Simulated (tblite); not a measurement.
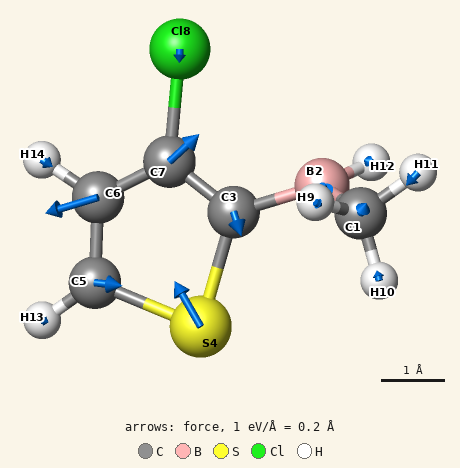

Starting geometry of C5H6BClS with the computed forces as blue arrows. Style: ball-and-stick. Shown at a tilt.

All numbers below come from GFN2-xTB geometry optimisation, gas phase (tblite 0.8.0). 

### What follows when this structure is relaxed?

It isn't relaxed: the largest force vector, on C6, is 4.67 eV/Å. The final displacements have little in common with the starting forces (cosine between the two patterns 0.14). After 134 geometry steps the energy has fallen by 1.284 eV. H12 moves most after the best rigid fit: 1.69 Å. By element the largest moves are H 1.69 Å, S 0.66 Å, Cl 0.61 Å, B 0.52 Å, C 0.34 Å. Among the contacts that change: S4–C5 1.922 → 1.708 Å, C3–S4 1.906 → 1.749 Å, C7–Cl8 1.800 → 1.713 Å, C6–C7 1.342 → 1.409 Å. Among the angles between lasting bonds that change: C3–S4–C5 85.9° → 92.7°, C5–C6–C7 117.9° → 111.6°, C5–C6–H14 119.6° → 124.8°. Groups turn about C1–B2 by about 80°, B2–C3 by about 70°. The run took 3.5 s on 1 thread of Intel(R) Xeon(R) Processor @ 2.50GHz, with other jobs on the host.
